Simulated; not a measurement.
# States layer by layer in Ni(531)

The density of states of Ni(531), projected onto the atoms of each layer (PBE, 14 × 14 k-points in the plane). Symbols along the top name the layers, the dashed line is the Fermi level. The brightest or darkest 1 % of values share one colour.

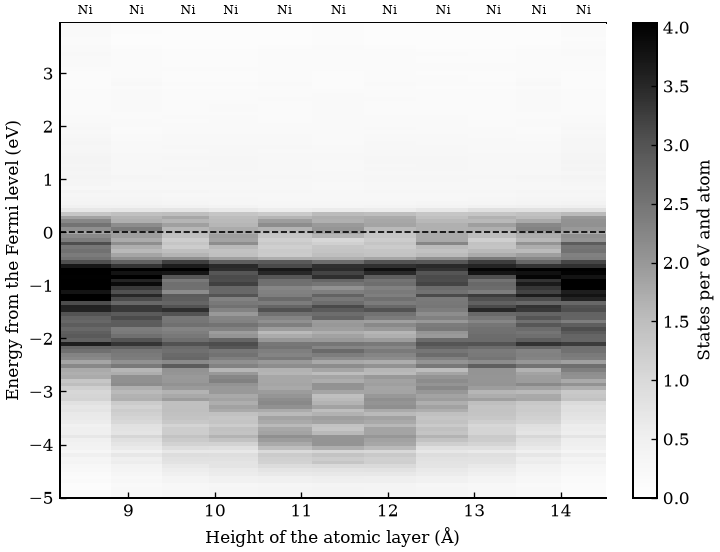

Within 1 eV of the Fermi level the lowest layer holds 2.14 states per eV and atom, the topmost 2.04 and the middle one 1.54. Near the lower face the layers keep the bulk's spacing, near the upper one they are relaxed.

Unless a measurement is named, the values are calculated.

Run time: 6.1 min on 4 threads of Intel Xeon 6975P-C (Granite Rapids), shared host (SCF and DOS, PBE, spin-polarised, Ni, 11 atoms, k-mesh 14×14×1, cutoff 420 eV).
